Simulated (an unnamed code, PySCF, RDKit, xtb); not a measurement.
# CH2OSe: a search for the lowest isomer, part 2 of 2

Given the formula CH2OSe and nothing else, which arrangement of the atoms is the most stable in the gas at 400 K, and what are its properties?

xtb, the unnamed code and PySCF; isolated molecules.

### 12 Density, orbitals and dipole (PBE0/def2-TZVPD)

File input.yaml:

```yaml
crystal:
  periodic: [false, false, false]
  atoms:
    - {symbol: C, position_ang: [0.105072, -0.016130, -0.260269]}
    - {symbol: O, position_ang: [1.069605, -0.017897, 0.435991]}
    - {symbol: Se, position_ang: [-1.723217, -0.012136, 0.345832]}
    - {symbol: H, position_ang: [0.144282, -0.016579, -1.365172]}
    - {symbol: H, position_ang: [-1.339082, -0.012378, 1.763067]}
basis:
  gaussian:
    orbitals: def2-TZVPD
magnetization:
  spin_polarized: false
  initial_magnetization: 0
hamiltonian:
  xc: {name: PBE0}
output:
  forces: true
  orbitals: {seedname: orbitals}
```

Launch:

```
$ dft run input.yaml --threads 2 --pin off --max-ram 4350MiB --events-out events.jsonl --progress --plain --runs-dir runs
```

The program printed, shortened:

```text
Warning: RAYON_NUM_THREADS=2 ignored (pool sized by the plan → 2); use --threads N
Functional definition: PBE0
  name "PBE0"
[...]
913 factors; their error is unknown
[...]
mean field -68455.92438425 eV, -2515.7088200292 hartree, gradient 4.3e-5 eV, S^2 0.000000; 0 other end points of the search recorded, 0 dependent functions left out
[...]
reference -68455.92442037 eV, -2515.7088213566 hartree; 25, 25 occupied and 127, 127 virtual orbitals, 913 factors
Total energy: -68455.92442037 eV, -2515.7088213566 hartree
Atom 0 at     0.105072    -0.016130    -0.260269 Å, force    -0.039313     0.000070    -0.031354 eV/Å
Atom 1 at     1.069605    -0.017897     0.435991 Å, force     0.032225    -0.000040     0.019378 eV/Å
Atom 2 at    -1.723217    -0.012136     0.345832 Å, force     0.003987     0.000026     0.001647 eV/Å
Atom 3 at     0.144282    -0.016579    -1.365172 Å, force     0.007142    -0.000036     0.005410 eV/Å
Atom 4 at    -1.339082    -0.012378     1.763067 Å, force    -0.004041    -0.000020     0.004920 eV/Å
Dipole moment:    -0.288166     0.000550    -0.161764 e Å
```

It took 2.9 s on 2 threads of Arm Neoverse V1, shared host.

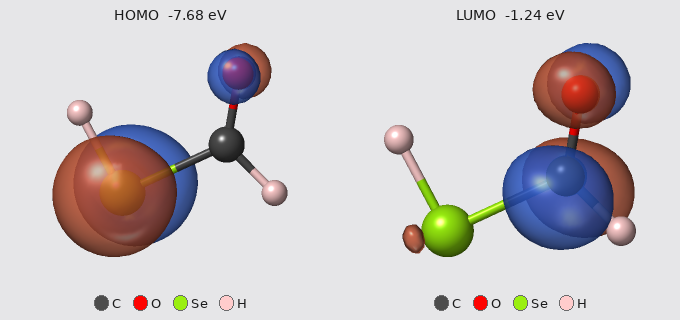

Frontier orbitals of this run, surfaces at ±0.2 Å^-3/2.

### 13 Frequencies after a tight-binding relaxation (GFN2-xTB)

File start.xyz:

```xyz
5
c500
C      0.105072    -0.016130    -0.260269
O      1.069605    -0.017897     0.435991
Se    -1.723217    -0.012136     0.345832
H      0.144282    -0.016579    -1.365172
H     -1.339082    -0.012378     1.763067
```

Launch:

```
$ xtb start.xyz --gfn 2 --ohess tight
```

The program printed, shortened:

```text
* xtb version 6.7.1
[...]
          :  # basis functions                  20          :
[...]
          :  # electrons                        18          :
[...]
          :  Hamiltonian                  GFN2-xTB          :
[...]
          :  net charge                          0          :
          :  unpaired electrons                  0          :
[...]
   *** convergence criteria satisfied after 11 iterations ***
[...]
   *** GEOMETRY OPTIMIZATION CONVERGED AFTER 7 ITERATIONS ***
[...]
   *** convergence criteria satisfied after 3 iterations ***
[...]
         ::                     SUMMARY                     ::
         :::::::::::::::::::::::::::::::::::::::::::::::::::::
         :: total energy             -10.369334656301 Eh    ::
         :: gradient norm              0.000085200101 Eh/a0 ::
         :: HOMO-LUMO gap              3.369867299553 eV    ::
         ::.................................................::
         :: SCC energy               -10.441163931709 Eh    ::
         :: -> isotropic ES            0.020234924690 Eh    ::
         :: -> anisotropic ES          0.001400473017 Eh    ::
         :: -> anisotropic XC          0.001700570765 Eh    ::
         :: -> dispersion             -0.002053232575 Eh    ::
         :: repulsion energy           0.071829275408 Eh    ::
         :: add. restraining           0.000000000000 Eh    ::
         :: total charge              -0.000000000000 e     ::
         :::::::::::::::::::::::::::::::::::::::::::::::::::::
[...]
         9        2.0000           -0.4131103             -11.2413 (HOMO)
        10                         -0.2892701              -7.8714 (LUMO)
[...]
     #   Z          covCN         q      C6AA      α(0)
     1   6          2.751     0.222    23.321     7.908
     2   8          0.873    -0.290    19.604     5.937
     3  34          1.915    -0.151   240.830    27.041
     4   1          0.924     0.053     2.279     2.361
     5   1          0.925     0.166     1.287     1.774
[...]
          | TOTAL ENERGY              -10.369334656303 Eh   |
          | TOTAL ENTHALPY            -10.339967110227 Eh   |
          | TOTAL FREE ENERGY         -10.371641010862 Eh   |
          | GRADIENT NORM               0.000085128878 Eh/α |
[...]
```

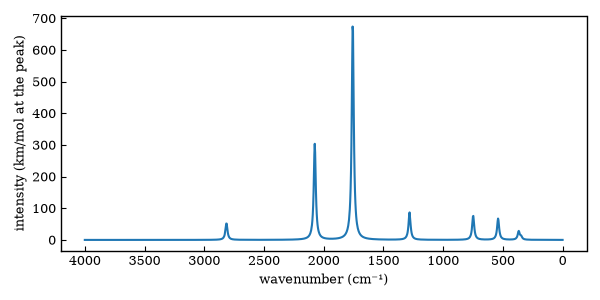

Harmonic infrared spectrum, unscaled, lines broadened by 10 cm⁻¹.

### 14 Electronic excitations (TD-B3LYP/def2-SVPD)

An in-house driver calls PySCF's response routines at TD-B3LYP/def2-SVPD; it has no typed input.

The program printed:

```text
coarse grid: 22640 points
cycle   1  E = -2515.6267771721  dE = -5.046e-01  |g| = 7.500e-01  |ddm| = 2.687e+00
cycle   2  E = -2514.9064285754  dE =  7.203e-01  |g| = 1.993e+00  |ddm| = 1.926e+00
cycle   3  E = -2515.7357364594  dE = -8.293e-01  |g| = 9.551e-02  |ddm| = 1.589e+00
cycle   4  E = -2515.7367513998  dE = -1.015e-03  |g| = 9.171e-02  |ddm| = 2.804e-01
cycle   5  E = -2515.7393114217  dE = -2.560e-03  |g| = 2.034e-02  |ddm| = 1.243e-01
cycle   6  E = -2515.7393963834  dE = -8.496e-05  |g| = 4.916e-03  |ddm| = 2.301e-02
cycle   7  E = -2515.7394033191  dE = -6.936e-06  |g| = 1.465e-03  |ddm| = 6.714e-03
final grid: 46240 points
cycle   8  E = -2515.7393932842  dE =  1.077e-06  |g| = 2.781e-03  |ddm| = 3.463e-03
cycle   9  E = -2515.7393871908  dE =  6.093e-06  |g| = 6.241e-03  |ddm| = 6.189e-03
cycle  10  E = -2515.7393948184  dE = -7.628e-06  |g| = 4.366e-04  |ddm| = 4.267e-03
cycle  11  E = -2515.7393948699  dE = -5.150e-08  |g| = 9.896e-05  |ddm| = 5.400e-04
cycle  12  E = -2515.7393948722  dE = -2.289e-09  |g| = 1.029e-05  |ddm| = 1.114e-04
cycle  13  E = -2515.7393948722  dE = -4.320e-11  |g| = 3.450e-06  |ddm| = 2.034e-05
converged SCF energy = -2515.7393948722

Static polarisability (au): isotropic 46.610, principal 35.485 42.794 61.551

Singlet excitations
state   eV       nm        f      main configurations
  1   4.4292    279.9   0.00012   H-1->L 0.99
  2   5.1623    240.2   0.02897   H->L 0.77, H-1->L+1 0.19
  3   5.2551    235.9   0.00250   H->L+1 0.99
  4   6.0188    206.0   0.07311   H-1->L+1 0.74, H->L 0.12, H-1->L+2 0.12
  5   6.3134    196.4   0.03194   H->L+2 0.99
  6   6.9855    177.5   0.28204   H-1->L+2 0.78
  7   7.2379    171.3   0.05926   H->L+3 0.98
  8   7.4805    165.7   0.09079   H-1->L+3 0.75, H-1->L+4 0.16

Triplet excitations (Tamm-Dancoff, eV): 3.9125 4.2036 4.8407
```

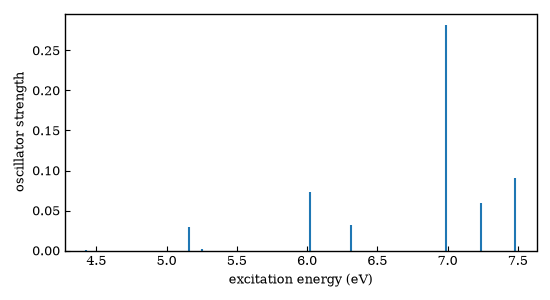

Vertical excitations as sticks.

The roots found:

```
excited state  energy (eV)  strength
            1        4.429    0.0001
            2        5.162    0.0290
            3        5.255    0.0025
            4        6.019    0.0731
            5        6.313    0.0319
            6        6.986    0.2820
            7        7.238    0.0593
            8        7.481    0.0908
```

### 15 NMR shieldings (GIAO PBE0/pcSseg-1)

An in-house driver calls PySCF's response routines at GIAO PBE0/pcSseg-1; it has no typed input.

The program printed:

```text
coarse grid: 22640 points
cycle   1  E = -2515.2766118405  dE = -6.126e-01  |g| = 9.834e-01  |ddm| = 2.167e+00
cycle   2  E = -2514.7152818656  dE =  5.613e-01  |g| = 1.867e+00  |ddm| = 1.999e+00
cycle   3  E = -2515.3738871405  dE = -6.586e-01  |g| = 3.117e-01  |ddm| = 1.799e+00
cycle   4  E = -2515.3932128005  dE = -1.933e-02  |g| = 5.888e-02  |ddm| = 2.952e-01
cycle   5  E = -2515.3937169599  dE = -5.042e-04  |g| = 3.178e-02  |ddm| = 8.200e-02
cycle   6  E = -2515.3939884828  dE = -2.715e-04  |g| = 7.357e-03  |ddm| = 3.375e-02
cycle   7  E = -2515.3940000573  dE = -1.157e-05  |g| = 1.565e-03  |ddm| = 9.343e-03
cycle   8  E = -2515.3940005939  dE = -5.367e-07  |g| = 3.693e-04  |ddm| = 2.132e-03
final grid: 46240 points
cycle   9  E = -2515.3940076392  dE =  5.178e-08  |g| = 7.182e-04  |ddm| = 1.199e-03
cycle  10  E = -2515.3940073005  dE =  3.387e-07  |g| = 1.529e-03  |ddm| = 1.735e-03
cycle  11  E = -2515.3940077411  dE = -4.406e-07  |g| = 1.015e-04  |ddm| = 1.130e-03
cycle  12  E = -2515.3940077426  dE = -1.486e-09  |g| = 1.621e-05  |ddm| = 8.923e-05
cycle  13  E = -2515.3940077427  dE = -6.958e-11  |g| = 5.437e-06  |ddm| = 1.637e-05
converged SCF energy = -2515.3940077427

GIAO shielding tensors (ppm)
atom      isotropic    diamagn.    paramagn.     s11        s22        s33       span
  0 C       -9.896     247.546    -257.442   -105.091     -4.863     80.266    185.357
  1 O     -358.809     398.897    -757.706   -980.074   -396.121    299.770   1279.844
  2 Se    1314.908    2999.911   -1685.003    304.930   1322.326   2317.467   2012.537
  3 H       21.021      27.575      -6.554     17.113     18.828     27.122     10.008
  4 H       26.782      28.751      -1.969     21.329     22.677     36.339     15.010
```

Isotropic shieldings, averaged over atoms that the bond graph makes equivalent (absolute, not shifts; non-relativistic, which misses 10 ppm and more beside bromine and heavier atoms):

```csv
atoms,shielding (ppm)
C1,-9.9
O2,-358.8
Se3,1314.9
H4,21.02
H5,26.78
```

### 16 The cation at the same geometry (PBE0/def2-TZVPD)

Changes to input.yaml since step 12:

```diff
@@ -11,9 +11,7 @@
     orbitals: def2-TZVPD
+total_charge: 1
 magnetization:
-  spin_polarized: false
-  initial_magnetization: 0
+  spin_polarized: true
+  initial_magnetization: 1
 hamiltonian:
-  xc: {name: PBE0}
-output:
-  forces: true
-  orbitals: {seedname: orbitals}
+  xc: pbe0
```

Launch:

```
$ dft run input.yaml --threads 2 --pin off --max-ram 4350MiB --events-out events.jsonl --progress --plain --runs-dir runs
```

The program printed:

```text
Warning: RAYON_NUM_THREADS=2 ignored (pool sized by the plan → 2); use --threads N
[... 2 set-up lines as earlier in the session ...]
  parameter a = 0.25
  parameter kappa = 0.804
  parameter beta = 0.06672455060314922
  exchange = (1 - a)*pbe_x(kappa = kappa, mu = beta*pi^2/3) + a*exact_x
  correlation = pbe_c(beta = beta)
913 factors; their error is unknown
mean field evaluation 1: about -68424.7577 eV, gradient 6.7e1 eV
mean field evaluation 2: about -68158.3224 eV, gradient 1.7e2 eV
mean field evaluation 4: about -68441.9922 eV, gradient 3.2e1 eV
mean field evaluation 8: about -68445.6210 eV, gradient 2.4e-1 eV
mean field evaluation 16: about -68445.9162 eV, gradient 9.6e-4 eV
mean field evaluation 32: about -68445.9115 eV, gradient 1.6e-1 eV
mean field -68445.91624493 eV, -2515.3410276930 hartree, gradient 5.1e-6 eV, S^2 0.761885; 2 other end points of the search recorded, 0 dependent functions left out
reference -68445.91627324 eV, -2515.3410287332 hartree; 25, 24 occupied and 127, 128 virtual orbitals, 913 factors
Total energy: -68445.91627324 eV, -2515.3410287332 hartree
```

It took 12 s on 2 threads of Arm Neoverse V1, shared host; peak memory 0.57 GiB.

Difference from the parent: 10.01 eV.

### 17 The anion at the same geometry (PBE0/def2-TZVPD)

Changes to input.yaml since step 16:

```diff
@@ -11,3 +11,3 @@
     orbitals: def2-TZVPD
-total_charge: 1
+total_charge: -1
 magnetization:
@@ -16,2 +16,4 @@
 hamiltonian:
-  xc: pbe0
+  xc: {name: PBE0}
+scf:
+  lower_state_search: off
```

Launch:

```
$ dft run input.yaml --threads 2 --pin off --max-ram 4350MiB --events-out events.jsonl --progress --plain --runs-dir runs
```

The program printed, shortened:

```text
Warning: RAYON_NUM_THREADS=2 ignored (pool sized by the plan → 2); use --threads N
[... 2 set-up lines as earlier in the session ...]
[...]
913 factors; their error is unknown
[...]
a density is far from that of the atoms, so the factors are made again for it
1037 factors; integrals over basis functions are off by at most 1.0e-3 eV
mean field -68455.27368795 eV, -2515.6849073813 hartree, gradient 2.7e-6 eV, S^2 0.754796; 0 other end points of the search recorded, 0 dependent functions left out
reference -68455.27372263 eV, -2515.6849086555 hartree; 26, 25 occupied and 126, 127 virtual orbitals, 1037 factors
Total energy: -68455.27372263 eV, -2515.6849086555 hartree
Checks for a lower state left out: stability, starts, cluster_reference, orbital_swaps, neighbouring_geometries, increment
```

Wall time 7.5 s (2 threads of Arm Neoverse V1, shared host).

Parent less the species with the added electron: -0.65 eV. The extra electron isn't bound at this geometry, so the number measures the basis, not the molecule.

### 18 The triplet at the same geometry (PBE0/def2-TZVPD)

Changes to input.yaml since step 17:

```diff
@@ -11,9 +11,6 @@
     orbitals: def2-TZVPD
-total_charge: -1
 magnetization:
   spin_polarized: true
-  initial_magnetization: 1
+  initial_magnetization: 2
 hamiltonian:
-  xc: {name: PBE0}
-scf:
-  lower_state_search: off
+  xc: pbe0
```

Launch:

```
$ dft run input.yaml --threads 2 --pin off --max-ram 4350MiB --events-out events.jsonl --progress --plain --runs-dir runs
```

The program printed, shortened:

```text
Warning: RAYON_NUM_THREADS=2 ignored (pool sized by the plan → 2); use --threads N
[... 7 set-up lines as earlier in the session ...]
913 factors; their error is unknown
mean field evaluation 1: about -68442.5179 eV, gradient 4.4e1 eV
mean field evaluation 2: about -68300.1143 eV, gradient 1.5e2 eV
mean field evaluation 4: about -68450.2808 eV, gradient 1.6e1 eV
mean field evaluation 8: about -68451.1908 eV, gradient 2.2e-1 eV
mean field evaluation 16: about -68451.4877 eV, gradient 3.1e-3 eV
mean field evaluation 32: about -68452.1239 eV, gradient 6.4e-6 eV
mean field -68452.12391773 eV, -2515.5691554605 hartree, gradient 6.1e-6 eV, S^2 2.009666; 2 other end points of the search recorded, 0 dependent functions left out
reference -68452.12395431 eV, -2515.5691568048 hartree; 26, 24 occupied and 126, 128 virtual orbitals, 913 factors
Total energy: -68452.12395431 eV, -2515.5691568048 hartree
```

Run time: 9.6 s. Hardware: 2 threads of Arm Neoverse V1, shared host.

It lies 3.80 eV above the singlet.

### 19 Stability of the closed-shell solution (PBE0/def2-SVP)

File input.py:

```python
from pyscf import gto, dft

mol = gto.M(
    atom=[
    ('C', (0.105072, -0.016130, -0.260269)),
    ('O', (1.069605, -0.017897, 0.435991)),
    ('Se', (-1.723217, -0.012136, 0.345832)),
    ('H', (0.144282, -0.016579, -1.365172)),
    ('H', (-1.339082, -0.012378, 1.763067)),
],
    max_memory=3100,
    charge=0,
    verbose=3,
    basis='def2-svp',
)

mf = dft.RKS(mol, xc='pbe0')
mf = mf.density_fit(auxbasis='def2-universal-jkfit')
mf.max_cycle = 100
mf.grids.level = 3
mf.kernel()
if not mf.converged:
    mf = mf.newton().run(mf.mo_coeff, mf.mo_occ)

e_tot = mf.e_tot
print('E(%s) = %.9f' % ('PBE0', e_tot))
mo_i, mo_e, stable_i, stable_e = mf.stability(internal=True, external=True, return_status=True)
print('stable: internal', stable_i, 'external', stable_e)
```

Launch:

```
$ OMP_NUM_THREADS=2 python input.py
```

The program printed:

```text
converged SCF energy = -2515.27990478862
E(PBE0) = -2515.279904789
<class 'pyscf.df.df_jk.DFRKS'> wavefunction is stable in the internal stability analysis
<class 'pyscf.df.df_jk.DFRKS'> wavefunction is stable in the real -> complex stability analysis
<class 'pyscf.df.df_jk.DFRKS'> wavefunction is stable in the RHF/RKS -> UHF/UKS stability analysis
stable: internal True external True
```

### 20 What came out

What follows sums up all 2 parts.

| quantity | value |
| --- | --- |
| lowest structure found | O=C[SeH], singlet, Cs |
| next finalist | O=C[SeH], singlet, 0.3 kcal/mol higher in G |
| share at equilibrium, among the finalists | 58.0 % |
| funnel | 22 starts, 17 minima at GFN2-xTB, 10 screening runs, 3 relaxed, 3 ranked |
| harmonic wavenumbers, lowest and highest (PBE0-D4/def2-TZVP) | 362 and 2959 cm⁻¹ |
| rotational constants, same geometry | 1.957, 0.1342, 0.1256 cm⁻¹ |
| dipole moment (PBE0/def2-TZVPD) | 1.59 D |
| HOMO energy (PBE0/def2-TZVPD) | -7.68 eV |
| LUMO energy (PBE0/def2-TZVPD) | -1.24 eV |
| HOMO–LUMO gap (PBE0/def2-TZVPD) | 6.43 eV |
| lowest excitation (TD-B3LYP/def2-SVPD) | 4.43 eV (f = 0.000) |
| strongest of the states computed, same level | 6.99 eV (f = 0.282) |
| lowest triplet excitation, same level, Tamm-Dancoff | 3.91 eV |
| vertical ionisation energy | 10.01 eV |
| vertical electron affinity | -0.65 eV (unbound: the value depends on the basis) |
| vertical triplet less singlet | +3.80 eV |

The search ends on `O=C[SeH]`. The next finalist is drawn with the same bonds. At 0.3 kcal/mol the two aren't resolved. GFN2-xTB, HF/STO-3G, r2SCAN-D4/def2-SVP, PBE0-D4/def2-TZVP, HF/def2-TZVPP and MP2/def2-TZVPP already put its bonding pattern lowest among the structures in one piece. Lowest found is not proven lowest: the search is finite, and each finalist counts with one conformer. The lowest isomer need not be the one that is made and kept in a bottle, which depends on barriers.
